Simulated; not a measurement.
## Single-point calculation of Ta

System: Ta (2 atoms in the cell).
Method: DFT, LDA, all-electron datasets made for the crystal.

The structure was built on a prototype by a generator; it need not be a known phase. The run did not end well.

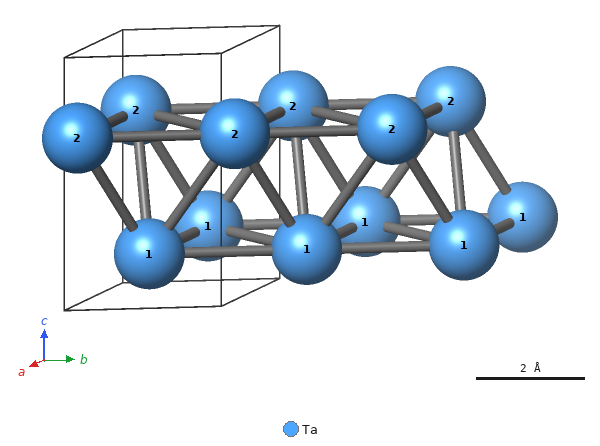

**Figure 1.** The input geometry (ball-and-stick view of the cell of the calculation, repeated 2 × 3 × 1, seen slightly off an axis; atoms are numbered from 1 in the order of the input). Near neighbours in the crystal (not all of them lie inside the picture): Ta has 12 Ta at 2.95 to 2.97 Å.

**The input**
```yaml
crystal:
  lattice:
    - [2.966956471, 0.0, 0.0]
    - [-1.4834782355, 2.5694596758, 0.0]
    - [0.0, 0.0, 4.806469483]
  atoms:
    - { symbol: Ta, position: [0.3333333333, 0.6666666667, 0.25], spin: 2.0 }
    - { symbol: Ta, position: [0.6666666667, 0.3333333333, 0.75], spin: -4.0 }
kpoints:
  mp_grid: { grid: [12, 12, 6] }
scf:
  occupations: { method: fermi_dirac, width: 0.05 }
  mixing: { algorithm: broyden, beta: 0.2, preconditioner: kerker }
hamiltonian:
  xc: lda
  pseudopotentials: { kind: all_electron, datasets: crystal }
output:
  forces: true
  stress: true
  eigenvalues: true
  efg: { contact_densities: true }
magnetization:
  spin_polarized: true
```

Launched with:
```bash
dft run input.yaml --threads 1 --pin off --max-ram 2048MiB --backend cpu --events-out ev --progress --plain --runs-dir out
```

**Log**
```
hamiltonian.pseudopotentials.datasets: crystal makes datasets for this crystal and solves the spheres of its atoms anew in each pass: cutoff 440.0 eV, the density's 1760.0 eV; recipe cc633c4deeae.33, for an error of 0.50 meV an atom under PBE, 1.0 meV for the cell; an energy difference from a run of another recipe may be off by several times the error for the cell, under r2SCAN by more, where some 0.1 meV an atom stays at smaller errors; Ta in spheres of 1.376 Å, 27 of its electrons in bands
Ta: output.efg is read without spin–orbit coupling, which moves field gradients at and beside such atoms by some per cent and up to a factor of two; PAW files take it under magnetization.noncollinear and magnetization.spin_orbit
Engine: dft, aarch64-unknown-linux-gnu
Pseudopotentials: kind: all_electron
Pseudopotential: Ta, paw, valence charge 27, recommended cutoff 440 eV (normal), crystal/all_electron/lda/scalar/gaussian/Ta, Koelling and Harmon's equation, gaussian nucleus
Functional definition: SPW92
  exchange = slater_x
  correlation = pw_c
a search for the magnetic state begins, with frozen cores and fixed partial waves. It gives no result and prints no iterations
Error: SIGTERM received: cancelled by the caller after 16 completed passes of a stability check
```

**What the run reported**

```json
{"quantity": "outcome", "value": "stopped at the time limit"}
{"quantity": "space group (tolerance 0.01 Å)", "value": "P6₃/mmc (194)"}
{"quantity": "hardware", "value": "1 thread of Arm Neoverse V1, 24 GiB of memory available, shared host"}
{"quantity": "wall time", "value": "2.1 min"}
{"quantity": "peak memory", "value": "0.47 GiB"}
```

Settings chosen away from the usual ones: magnetization = {"spin_polarized": true}, scf.mixing.algorithm = "broyden", scf.mixing.beta = 0.2, scf.mixing.preconditioner = "kerker". The run was cut off by its time limit, so the output is incomplete. The program warns: the field gradients leave out spin–orbit coupling; cancelled by the caller after 16 completed passes of a stability check.
